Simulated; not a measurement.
# Which axis? Three views of InGaAs₂

InGaAs₂ in the tetragonal space group P4̄m2; a = 4.103 Å and c = 5.844 Å. This is the relaxed structure, by LDA.

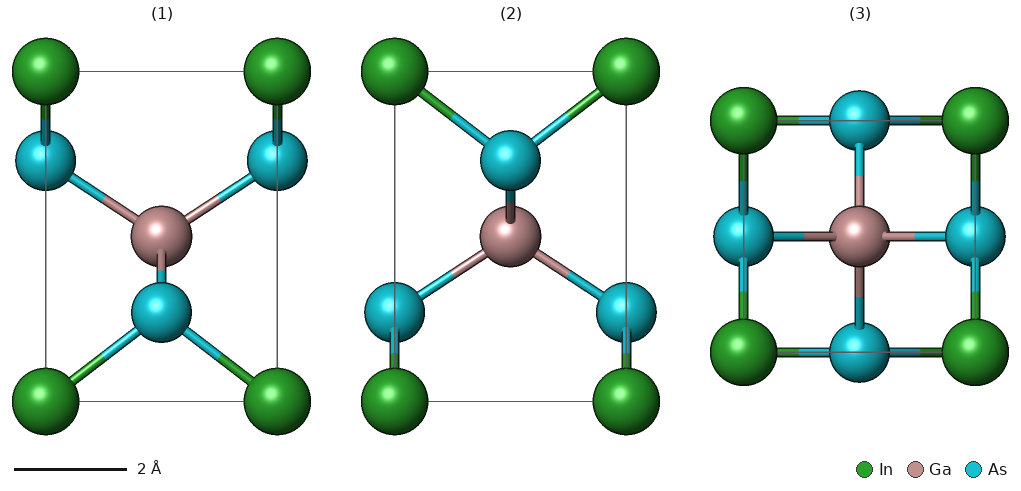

## Read from the plot

1. Which panel looks down c?

## Answers

1. Panel (3). Down c the outline of a tetragonal cell is a square, 4.10 Å on a side. The other two show rectangles of 4.10 by 5.84 Å.

Atoms that lie behind one another merge in such a view: the 13 balls drawn show at 8 places down a, 8 places down b and 9 places down c.

The structure was constructed for the calculation and doesn't come from an experiment.

Measured cost: 5.8 s on 8 threads of Arm Neoverse V1, shared host (cell relaxation, LDA, InGaAs2, 4 atoms, k-mesh 8×8×5, cutoff 420 eV).
